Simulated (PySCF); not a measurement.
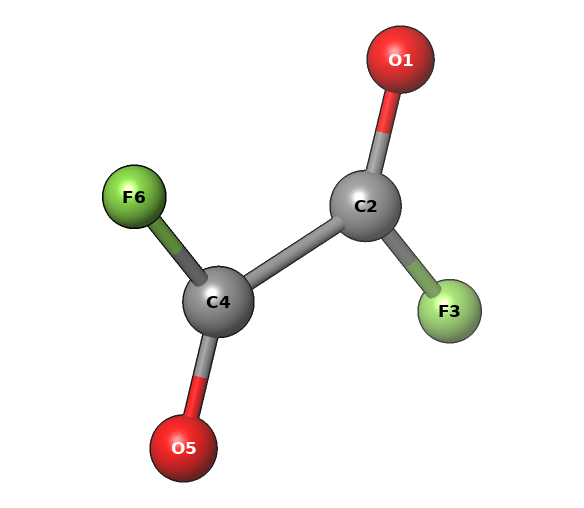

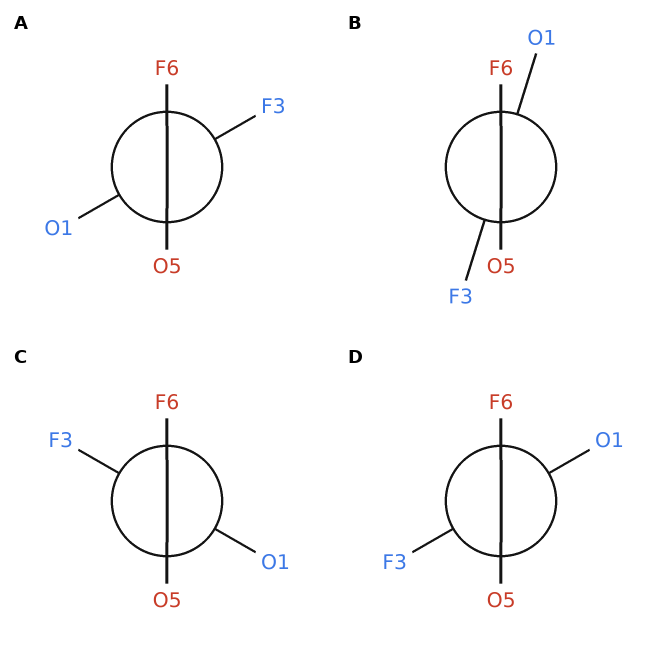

Depth is shown by fading: the farther an atom, the more it takes the colour of the background. Bonds that would overlap in a projection are set slightly apart. Computed geometry: PBE0-D3(BJ)/def2-SVP optimisation. No frequency run is at hand to confirm it as a minimum.

> Which Newman projection shows the view along C4–C2, with C4 in front?

B. The torsion angle F6–C4–C2–F3 is 180°, antiperiplanar (anti).

Run time: the PBE0-D3(BJ)/def2-SVP geometry optimisation behind this (6 atoms in its input) took 15 s of wall time on one thread (processor not recorded).
